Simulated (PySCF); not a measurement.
**C2H8NPSi2: runs on many settings**

Aim: see how C2H8NPSi2 (`C#C[Si@@H](N)[SiH2]P`) answers to the choice of functional, basis, grid and SCF options.

Programs: PySCF 2.14.0, with density-fitted response routines of our own. Each step states its level of theory. These are calculated values for one molecule, in the gas phase or a continuum, unless marked as measured. Atoms count from 0, in the outputs and in this text.

**1. The molecule as given**

14 atoms, charge 0, multiplicity 1; geometry from: GFN2-xTB.

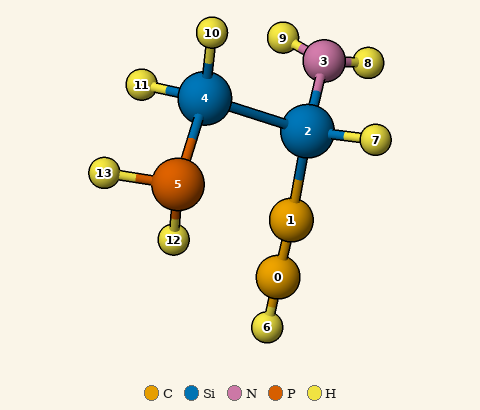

The starting geometry (carbon amber, silicon blue, nitrogen pink, phosphorus orange, hydrogen yellow), atoms numbered; sticks join atoms by distance.

**2. Excited states and response: BHandHLYP/def2-SVP**

Job settings and geometry (Å):

```
{"job": {"kind": "uv", "xc": "BHandHLYP", "basis": "def2-SVP", "nstates": 3, "ntriplets": 0, "tda": false, "scf": {"level_shift": 0.1, "guess": "vsap"}}, "charge": 0, "multiplicity": 1}
C     -1.622331     2.405472    -0.060854
C     -1.357812     1.251609     0.154840
Si    -0.875734    -0.526292     0.445898
N     -1.762926    -1.667112    -0.495294
Si     1.347895    -0.814420    -0.145296
P      2.629814     0.587629     1.041863
H     -1.860637     3.415933    -0.236698
H     -1.273301    -0.814817     1.829795
H     -2.758870    -1.743752    -0.366981
H     -1.535046    -1.804903    -1.466032
H      1.909099    -2.139544     0.154993
H      1.596927    -0.618563    -1.587180
H      1.967986     1.731768     0.641543
H      3.594259     0.736520     0.067237
```

With the program's defaults for keys left out, this is: TDDFT BHandHLYP/def2-SVP, vertical, gas phase, core orbitals frozen in the response.

Launch:

```bash
$ OMP_NUM_THREADS=1 python probes_run.py task.json out
```

This one command runs all jobs of the session in turn.

Standard output:

```text
final grid: 112168 points
cycle   1  E = -1055.1347692961  dE = -4.588e-01  |g| = 1.346e+00  |ddm| = 3.588e+00
cycle   2  E = -1055.1834084455  dE = -4.864e-02  |g| = 1.338e+00  |ddm| = 2.340e+00
cycle   3  E = -1055.5887985180  dE = -4.054e-01  |g| = 1.753e-01  |ddm| = 9.008e-01
cycle   4  E = -1055.5967268867  dE = -7.928e-03  |g| = 4.378e-02  |ddm| = 2.038e-01
cycle   5  E = -1055.5972866161  dE = -5.597e-04  |g| = 1.304e-02  |ddm| = 5.507e-02
cycle   6  E = -1055.5973369954  dE = -5.038e-05  |g| = 4.008e-03  |ddm| = 1.831e-02
cycle   7  E = -1055.5973423236  dE = -5.328e-06  |g| = 8.334e-04  |ddm| = 6.971e-03
cycle   8  E = -1055.5973427266  dE = -4.030e-07  |g| = 2.012e-04  |ddm| = 2.401e-03
cycle   9  E = -1055.5973427766  dE = -5.004e-08  |g| = 8.613e-05  |ddm| = 7.292e-04
cycle  10  E = -1055.5973427873  dE = -1.064e-08  |g| = 3.350e-05  |ddm| = 2.867e-04
cycle  11  E = -1055.5973427890  dE = -1.744e-09  |g| = 1.222e-05  |ddm| = 1.085e-04
cycle  12  E = -1055.5973427893  dE = -2.537e-10  |g| = 4.424e-06  |ddm| = 4.024e-05
level shift removed, Fock matrix diagonalised once more
converged SCF energy = -1055.5973427893

Static polarisability (au): isotropic 93.265, principal 73.940 100.078 105.778

Singlet excitations
state   eV       nm        f      main configurations
  1   5.9165    209.6   0.00300   H-2->L 0.40, H-2->L+3 0.10
  2   6.2237    199.2   0.00278   H-1->L 0.23, H-2->L 0.14, H-2->L+1 0.13
  3   6.3105    196.5   0.00421   H-3->L+1 0.23, H-1->L+1 0.15, H-2->L+1 0.13
```

It took 11 s on 1 thread of Arm Neoverse V2, shared host; peak memory 0.59 GiB.

Frontier orbitals and where they lie:

```
orbital     eV                        atoms
 HOMO−3  -9.44    C1 39 %, C0 36 %, N3 12 %
 HOMO−2  -8.94   C0 34 %, C1 26 %, Si4 14 %
 HOMO−1  -8.84    N3 61 %, C1 12 %, C0 11 %
   HOMO  -8.22            P5 78 %, Si4 13 %
   LUMO   0.46  Si2 33 %, Si4 18 %, C0 14 %
 LUMO+1   0.99  Si4 25 %, Si2 20 %, C0 19 %
 LUMO+2   1.85  Si4 27 %, Si2 21 %, C0 13 %
```

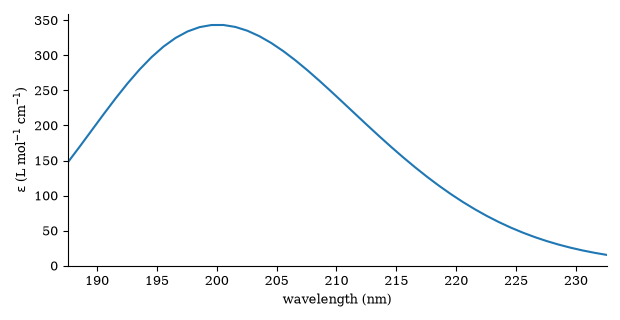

Absorption spectrum: each of the 3 states is a Gaussian band of 0.4 eV half-width at 1/e. Beyond the last state computed it falls off for lack of states.

Ground-state properties from the same run:

```
           property  computed
  dipole moment (D)      2.27
polarisability (Å³)     13.82
 HOMO–LUMO gap (eV)      8.69
      −ε(HOMO) (eV)      8.22
```

**3. Shielding tensors: PBE0/pcSseg-1**

The job, as its differences from that of step 2:

```diff
@@ -1,2 +1,2 @@
-{"job": {"kind": "uv", "xc": "BHandHLYP", "basis": "def2-SVP", "nstates": 3, "ntriplets": 0, "tda": false, "scf": {"level_shift": 0.1, "guess": "vsap"}}, "charge": 0, "multiplicity": 1}
+{"job": {"kind": "nmr", "xc": "PBE0", "basis": "pcSseg-1", "pop": true, "grid": 4}, "charge": 0, "multiplicity": 1}
 C     -1.622331     2.405472    -0.060854
```

Method: GIAO PBE0/pcSseg-1 NMR shielding, non-relativistic, gas phase.

Standard output:

```text
coarse grid: 13072 points
cycle   1  E = -1055.3950150610  dE =  3.961e-01  |g| = 5.121e-01  |ddm| = 3.462e+00
cycle   2  E = -1055.3711563691  dE =  2.386e-02  |g| = 6.107e-01  |ddm| = 1.144e+00
cycle   3  E = -1055.4551020045  dE = -8.395e-02  |g| = 9.011e-02  |ddm| = 6.194e-01
cycle   4  E = -1055.4565846930  dE = -1.483e-03  |g| = 4.457e-02  |ddm| = 1.025e-01
cycle   5  E = -1055.4570181288  dE = -4.334e-04  |g| = 1.918e-02  |ddm| = 4.275e-02
cycle   6  E = -1055.4571084629  dE = -9.033e-05  |g| = 2.985e-03  |ddm| = 1.648e-02
cycle   7  E = -1055.4571106924  dE = -2.230e-06  |g| = 5.890e-04  |ddm| = 4.037e-03
final grid: 297672 points
cycle   8  E = -1055.4895688171  dE = -1.998e-05  |g| = 6.002e-03  |ddm| = 2.600e-02
cycle   9  E = -1055.4895640120  dE =  4.805e-06  |g| = 7.708e-03  |ddm| = 1.253e-02
cycle  10  E = -1055.4895766875  dE = -1.268e-05  |g| = 7.238e-04  |ddm| = 6.805e-03
cycle  11  E = -1055.4895768102  dE = -1.227e-07  |g| = 1.706e-04  |ddm| = 9.551e-04
cycle  12  E = -1055.4895768175  dE = -7.318e-09  |g| = 4.295e-05  |ddm| = 2.272e-04
cycle  13  E = -1055.4895768176  dE = -1.457e-10  |g| = 3.615e-05  |ddm| = 6.015e-05
cycle  14  E = -1055.4895768180  dE = -3.342e-10  |g| = 4.695e-06  |ddm| = 2.735e-05
converged SCF energy = -1055.4895768180

GIAO shielding tensors (ppm)
atom      isotropic    diamagn.    paramagn.     s11        s22        s33       span
  0 C       83.520     260.448    -176.928      2.838     10.231    237.491    234.653
  1 C       94.967     264.608    -169.642     -6.271      0.639    290.532    296.804
  2 Si     403.694     879.234    -475.540    369.620    379.064    462.397     92.777
  3 N      250.764     316.458     -65.694    228.321    251.021    272.950     44.628
  4 Si     441.676     881.199    -439.523    415.866    440.134    469.028     53.162
  5 P      637.315     967.408    -330.093    571.636    614.547    725.761    154.126
  6 H       29.636      33.323      -3.687     24.637     25.083     39.189     14.552
  7 H       26.633      28.264      -1.632     23.505     25.173     31.221      7.716
  8 H       31.049      28.683       2.366     23.431     26.569     43.147     19.716
  9 H       31.293      31.270       0.022     23.995     28.532     41.351     17.355
 10 H       27.810      29.248      -1.438     23.888     25.978     33.565      9.677
 11 H       27.410      30.473      -3.063     23.462     25.938     32.831      9.369
 12 H       30.666      31.567      -0.901     24.558     28.799     38.641     14.083
 13 H       30.580      30.054       0.526     24.952     27.138     39.649     14.697
```

Wall time 25 s (1 thread of Arm Neoverse V2, shared host); peak memory 0.79 GiB.

Shifts follow as δ = σ(reference) − σ, with reference shieldings (ppm) from runs at the same level and on the same kind of geometry: ¹H TMS 31.72, ¹³C TMS 186.9, ²⁹Si TMS 349.2, ¹⁵N NH3 267.7, ³¹P H3PO4 318.4. The references are single molecules in the gas phase, so shifts against H2O, NH3, PH3, H3PO4 or CFCl3 are not on the usual liquid scales and can be off by tens of ppm. Atoms listed in one row are averaged.

```
   atoms                               environment  σ (ppm)  δ (ppm)  δ scaled to CDCl3
      C0                    terminal alkyne carbon     83.5    103.4               99.0
      C1                             alkyne carbon     95.0     92.0               87.8
      H7  hydrogen on a silicon bonded to C, N, Si    26.63     5.08                  –
     H11     hydrogen on a silicon bonded to P, Si    27.41     4.31                  –
     H10     hydrogen on a silicon bonded to P, Si    27.81     3.91                  –
      H6      hydrogen on a terminal alkyne carbon    29.64     2.08               2.07
H12, H13     hydrogen on a phosphorus bonded to Si    30.62     1.09                  –
  H8, H9       hydrogen on a nitrogen bonded to Si    31.17     0.55                  –
     Si2             silicon bonded to C, N, Si, H    403.7    -54.5                  –
     Si4              silicon bonded to P, Si, 2 H    441.7    -92.5                  –
      N3                nitrogen bonded to Si, 2 H    250.8     17.0                  –
      P5              phosphorus bonded to Si, 2 H    637.3   -318.9                  –
```

The scaled column applies a straight-line fit of computed shieldings to shifts measured in CDCl3 (root-mean-square error 0.16 ppm for H, 1.9 ppm for C).

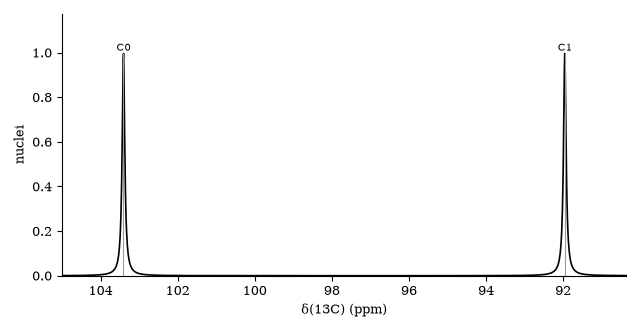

¹³C lines at the computed shifts, without couplings. Lines are broadened to a width of 0.08 ppm (Lorentzian).

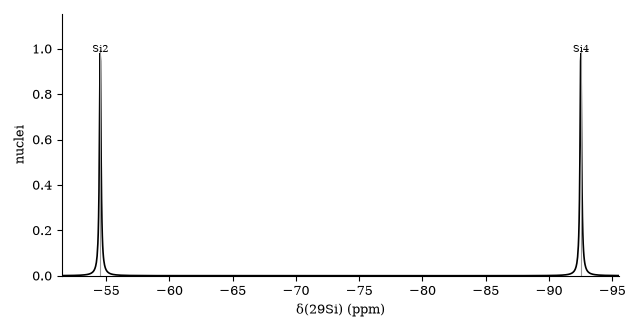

²⁹Si lines at the computed shifts, without couplings. Lines are broadened to a width of 0.15 ppm (Lorentzian).

The run also stored atomic charges by several schemes (e):

```
atoms  Mulliken    IAO  Hirshfeld  ESP fit
   C0     -0.21  -0.19      -0.09    -0.36
   C1     -0.18  -0.35      -0.17    -0.17
  Si2      0.67   0.78       0.32     0.59
   N3     -0.62  -0.83      -0.31    -1.10
  Si4      0.08   0.26       0.19     0.20
   P5     -0.22  -0.09      -0.03    -0.39
```

IAO charges:

C0 -0.19; C1 -0.35; Si2 0.78; N3 -0.83; Si4 0.26; P5 -0.09; H6 0.20; H7 -0.11; H8 0.27; H9 0.26; H10 -0.09; H11 -0.10; H12 0.00; H13 0.00

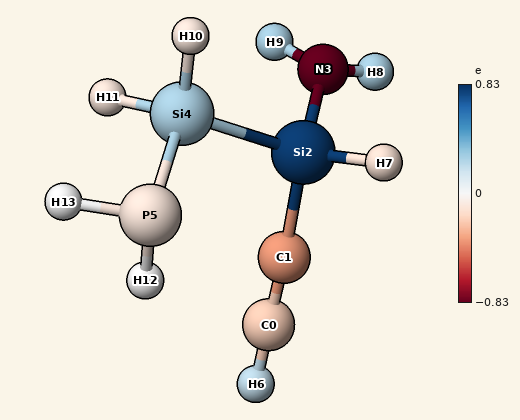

IAO charges, as colours on the atoms.

Mayer bond orders: C0–C1 2.57, C1–Si2 0.83, Si2–N3 1.09, Si2–Si4 0.91, Si4–P5 0.99.

**4. Shielding tensors: mPW1PW91/def2-TZVP in chloroform**

The job, as its differences from that of step 3:

```diff
@@ -1,2 +1,2 @@
-{"job": {"kind": "nmr", "xc": "PBE0", "basis": "pcSseg-1", "pop": true, "grid": 4}, "charge": 0, "multiplicity": 1}
+{"job": {"kind": "nmr", "xc": "mPW1PW91", "basis": "def2-TZVP", "solvent": "chloroform", "pop": false, "scf": {"guess": "sap", "aux": "def2-universal-jkfit"}}, "charge": 0, "multiplicity": 1}
 C     -1.622331     2.405472    -0.060854
```

With the program's defaults for keys left out, this is: GIAO mPW1PW91/def2-TZVP NMR shielding, non-relativistic, IEF-PCM chloroform.

Standard output:

```text
final grid: 112168 points
cycle   1  E = -1052.1760419070  dE =  2.486e+00  |g| = 3.065e+00  |ddm| = 2.270e+01
cycle   2  E = -1038.6118710978  dE =  1.356e+01  |g| = 7.176e+00  |ddm| = 2.322e+01
cycle   3  E = -1055.3190023173  dE = -1.671e+01  |g| = 1.940e+00  |ddm| = 5.378e+00
cycle   4  E = -1055.9182477828  dE = -5.992e-01  |g| = 8.650e-01  |ddm| = 1.578e+00
cycle   5  E = -1056.1419849472  dE = -2.237e-01  |g| = 3.371e-01  |ddm| = 1.027e+00
cycle   6  E = -1056.1699611644  dE = -2.798e-02  |g| = 1.276e-01  |ddm| = 7.237e-01
cycle   7  E = -1056.1731464187  dE = -3.185e-03  |g| = 6.933e-02  |ddm| = 1.180e-01
cycle   8  E = -1056.1742600949  dE = -1.114e-03  |g| = 1.216e-02  |ddm| = 8.155e-02
cycle   9  E = -1056.1742988134  dE = -3.872e-05  |g| = 2.753e-03  |ddm| = 1.253e-02
cycle  10  E = -1056.1743007752  dE = -1.962e-06  |g| = 5.851e-04  |ddm| = 2.960e-03
cycle  11  E = -1056.1743008841  dE = -1.088e-07  |g| = 1.339e-04  |ddm| = 7.685e-04
cycle  12  E = -1056.1743008906  dE = -6.572e-09  |g| = 3.806e-05  |ddm| = 2.781e-04
cycle  13  E = -1056.1743008910  dE = -3.849e-10  |g| = 1.920e-05  |ddm| = 7.208e-05
converged SCF energy = -1056.1743008910

GIAO shielding tensors (ppm)
atom      isotropic    diamagn.    paramagn.     s11        s22        s33       span
  0 C       87.470     269.555    -182.084      8.137     15.590    238.685    230.548
  1 C       96.680     264.152    -167.472     -3.477      3.940    289.576    293.053
  2 Si     381.821     870.786    -488.965    347.485    356.550    441.427     93.941
  3 N      248.184     311.039     -62.855    232.317    247.492    264.743     32.426
  4 Si     421.509     880.042    -458.533    394.857    424.039    445.632     50.775
  5 P      614.777     967.187    -352.410    550.035    593.399    700.897    150.862
  6 H       29.657      31.685      -2.028     24.676     25.203     39.091     14.415
  7 H       26.572      28.873      -2.301     23.684     25.453     30.579      6.894
  8 H       31.131      27.973       3.158     24.190     26.826     42.377     18.187
  9 H       31.241      29.861       1.380     24.528     28.547     40.649     16.121
 10 H       27.809      29.440      -1.631     24.314     26.040     33.072      8.758
 11 H       27.328      30.631      -3.303     23.821     25.912     32.250      8.430
 12 H       30.675      31.924      -1.248     24.804     29.054     38.168     13.364
 13 H       30.530      29.987       0.543     25.321     27.229     39.040     13.719
```

It took 28 s on 1 thread of Arm Neoverse V2, shared host; peak memory 1.1 GiB.

Key values: σ C0 87.5, C1 96.7, Si2 381.8, Si4 421.5, H7 26.57, H11 27.33 ppm.

(Part 1 of 2 ends here.)
